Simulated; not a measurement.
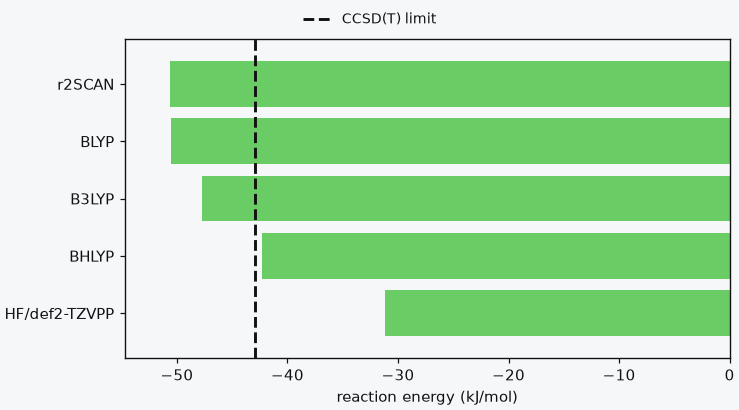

Electronic reaction energy of CH₆O₃Zr ([CH3][Zr]([OH])([OH])[OH]) + CdHSF ([F][Cd][SH]) → ZrH₄SO₃ ([OH][Zr]([OH])([OH])[SH]) + CH₃CdF ([CH3][Cd][F]) (SMILES in brackets) at several levels (functionals in def2-TZVPP unless a basis is named), isolated molecules at PBE0-D4 triple-zeta geometries, minima by their frequencies, no zero-point or thermal terms. The line is frozen-core CCSD(T) at the basis limit (MP2 extrapolated from triple and quadruple zeta, plus CCSD(T) less MP2 in a smaller set). Core potentials past Kr. The limit lies 10.2 kJ/mol from CCSD(T)/def2-TZVPP, so the line itself is uncertain by a part of that.

Q: What do zero-point energy and temperature add?

A: Zero-point change 2.7 kJ/mol; at 298.15 K and 1 bar the CCSD(T) limit plus thermal terms gives an enthalpy of reaction of −40.4 and a free energy of −40.7 kJ/mol (harmonic PBE0-D4 modes, ideal gas).

Q: Give the values.

A:
```tsv
level	kJ/mol	less CCSD(T) limit
r2SCAN	−50.7	−7.7
BLYP	−50.5	−7.6
B3LYP	−47.7	−4.8
BHLYP	−42.3	0.6
HF/def2-TZVPP	−31.1	11.8
CCSD(T) limit	−42.9	0.0
```

Note: outer-core shells are correlated without core-valence functions, which makes the correlated values less sure.
